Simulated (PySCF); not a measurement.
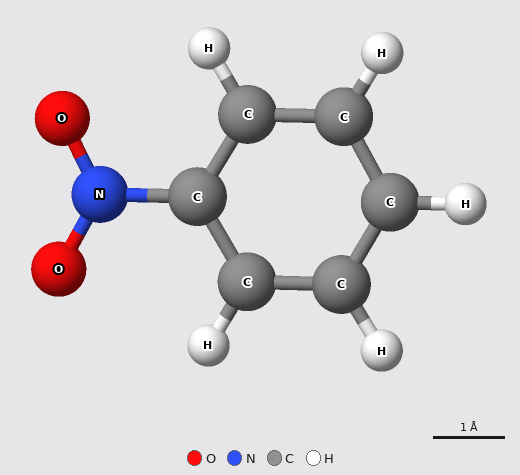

C6H5NO2, before the relaxation. The picture is a ball-and-stick view, seen at a tilt.

The start comes from GFN2-xTB. Its atoms were then displaced at random by about 0.01 Å.

The calculation used PBE0-D3(BJ)/def2-SVP geometry optimisation, gas phase (PySCF 2.14.0, density-fitted response routines).

```xyz
14

O     2.8509   -1.1027   -0.4482
N     2.2925   -0.0327   -0.1608
O     2.8691    1.0056    0.0502
C     0.8926   -0.0090   -0.0638
C     0.2121    1.1672    0.2621
C    -1.1680    1.1897    0.3617
C    -1.8752    0.0215    0.1273
C    -1.2169   -1.1497   -0.2087
C     0.1443   -1.1741   -0.2804
H     0.7996    2.0589    0.4618
H    -1.6881    2.0948    0.6294
H    -2.9561    0.0379    0.2069
H    -1.8284   -2.0442   -0.3960
H     0.6645   -2.0783   -0.5493
```

Q: What does the optimiser find from here?

A: After 15 geometry steps the energy has fallen by 15.7 kJ/mol. The largest move after the best rigid fit is that of C4, 0.043 Å. Largest moves by element: C 0.043 Å, O 0.041 Å, H 0.036 Å, N 0.025 Å. Near-neighbour distances that change, for instance: N2–C4 1.403 → 1.471 Å, O1–N2 1.241 → 1.211 Å, C8–C9 1.363 → 1.392 Å, C6–H11 1.078 → 1.092 Å. Among the angles between lasting bonds that change: C5–C4–C9 118.4° → 122.4°, C4–C5–C6 121.1° → 118.5°, C7–C8–H13 117.7° → 120.2°.

History of the run:

```tsv
step	E − E(0), kJ/mol
0	0.00
1	-13.06
2	-12.07
3	-15.09
4	-13.94
5	-14.93
6	-15.21
7	-15.32
8	-15.38
9	-15.48
10	-15.57
11	-15.65
12	-15.71
13	-15.65
14	-15.70
15	-15.72
```

The structure at the end:

```xyz
14

O     2.8404   -1.0923   -0.4322
N     2.3178   -0.0348   -0.1600
O     2.9070    1.0046    0.0336
C     0.8505   -0.0119   -0.0571
C     0.2177    1.1808    0.2779
C    -1.1710    1.1916    0.3709
C    -1.8986    0.0255    0.1289
C    -1.2422   -1.1595   -0.2065
C     0.1459   -1.1858   -0.3017
H     0.8212    2.0703    0.4586
H    -1.6888    2.1163    0.6340
H    -2.9885    0.0405    0.2016
H    -1.8148   -2.0699   -0.3957
H     0.6962   -2.0905   -0.5601
```

Cost: the PBE0-D3(BJ)/def2-SVP geometry optimisation behind this (14 atoms in its input) took 2.6 min of wall time on one thread of Arm Neoverse V1, with a peak memory of 0.6 GiB. The host was shared, so the time is rough.
